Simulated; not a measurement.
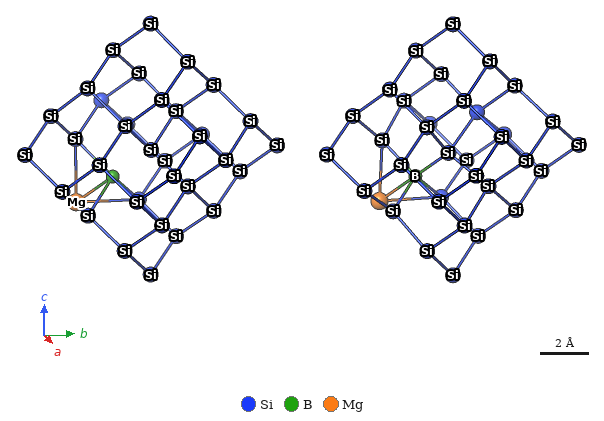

Two geometries of a defect cell of composition Si63BMg (cell charge +1), drawn at one scale. One is the start of a relaxation, the other its converged end. The picture is a ball-and-stick view of the atoms within 5.8 Å of the atom that moves most (axes of the cell of the calculation (origin shifted)), seen slightly off an axis.

All numbers below come from an electronic-structure code, DFT, PBEsol, PAW, plane waves. Settings: plane-wave cutoff 420 eV; k-point mesh 1 × 1 × 1; mesh shifted by (0.25, 0.25, 0.25); no spin polarisation; atoms relaxed in a fixed cell; force threshold 0.03 eV/Å; at most 80 steps.

Question: Which geometry has the lower energy?

Answer: The right one is the relaxed one. A Si atom moves most: 0.29 Å along [−1 −1 −1]. Largest moves by element: Si 0.29 Å, Mg 0.10 Å, B 0.04 Å. The lattice vectors keep their values. Among the contacts that change: B–Si 2.409 → 2.078 Å, B–Si 2.366 → 2.168 Å, Mg–Si 2.761 → 2.645 Å, Mg–Si 2.738 → 2.645 Å. Bond angles that change, for instance: Si–Si–Si 109.9° → 103.9°, Si–Si–Si 109.5° → 115.3°, Si–Si–Si 109.0° → 103.9°. After 4 geometry steps the energy has fallen by 1.886 eV per cell of the calculation. Largest force component: 1.6 eV/Å at the start, 0.019 eV/Å at the end. The run took 3.1 s on 1 × NVIDIA GB200 with 8 threads of Arm Neoverse-V2, peak memory 1.8 GiB.

Limits of the set-up: the cell is charged, on a uniform background, and energies carry no finite-size correction.
